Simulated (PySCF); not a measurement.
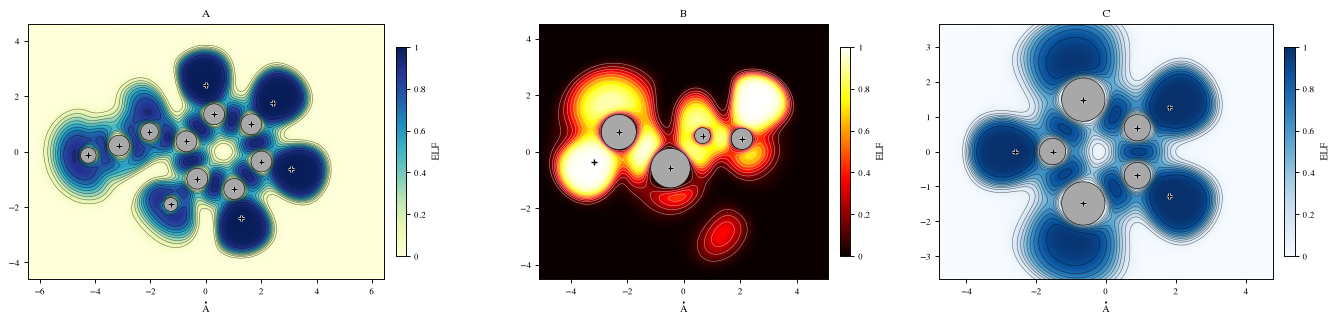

The electron localisation function of 3 systems, each on a plane through atoms (crosses mark nuclei in the plane; grey discs cover the cores).

Level of theory: PBE0/pcSseg-1, SCF density, gas phase, non-relativistic (PySCF 2.14.0).

System 1: C3H3P2 (SMILES c1c[p-]cp1) (charge −1), the molecular plane. Geometry: GFN2-xTB.

```xyz
8

C    -0.8035    0.7357    0.3001
C    -0.9773   -0.4871   -0.2901
P     0.4547   -1.4157   -0.6492
C     1.5150   -0.2080   -0.0162
P     0.8327    1.2405    0.6322
H    -1.6400    1.3783    0.5567
H    -1.9607   -0.8783   -0.5318
H     2.5883   -0.3561   -0.0263
```

System 2: C7H4FNO, the molecular plane. Geometry: PBE0-D3(BJ)/def2-SVP.

```csv
atom,x (Å),y (Å),z (Å)
O,4.2033,0.1260,-0.5854
C,3.0965,0.3978,-0.3429
N,1.9980,0.8118,-0.0618
C,0.6857,0.3952,0.0122
C,-0.3282,1.2830,0.3847
C,-1.6504,0.8537,0.4557
C,-1.9768,-0.4684,0.1562
C,-0.9780,-1.3669,-0.2171
C,0.3343,-0.9299,-0.2846
F,1.3034,-1.7718,-0.6404
H,-0.0520,2.3132,0.6152
H,-2.4314,1.5587,0.7471
H,-3.0134,-0.8064,0.2121
H,-1.1968,-2.4087,-0.4584
```

System 3: C2H8ClOPSi, the plane of atoms O2, Si3 and P4. Geometry: GFN2-xTB.

```csv
atom,x (Å),y (Å),z (Å)
C,-2.0617,-0.8579,-0.1091
O,-1.1889,0.1518,0.3244
Si,0.2819,0.5492,-0.2094
P,0.8320,2.0834,1.3145
C,1.5315,-0.8997,-0.0317
Cl,1.1028,-2.2368,-1.1350
H,-1.5434,-1.8135,-0.1879
H,-2.4805,-0.6027,-1.0838
H,-2.8660,-0.9367,0.6219
H,0.2792,0.9067,-1.6353
H,0.0638,3.0909,0.7638
H,1.9715,2.4955,0.6478
H,1.5255,-1.3173,0.9739
H,2.5516,-0.6133,-0.2763
```

### Match each panel to its system.

Panel A is system 2, C7H4FNO: the plane holds O, C, N, F and H. C–O (1.17 Å): the ELF peaks at about 0.85 between the atoms; a short, multiple covalent bond. Panel B is system 3, C2H8ClOPSi: the plane holds C, O, Si, P and H. C–O (1.40 Å): the ELF peaks at about 0.85 between the atoms: a shared but strongly polarised pair. Panel C is system 1, C3H3P2: the plane holds C, P and H. C–C (1.37 Å): the ELF peaks at about 0.95 between the atoms; a covalent bond.

Timing: 3 timed runs behind this (PBE0/pcSseg-1 NMR shielding; inputs of 8 to 14 atoms) needed 5.1 to 32 s of wall time each, on one thread of various AMD EPYC and Arm Neoverse processors. The hosts were shared, so the times are rough.
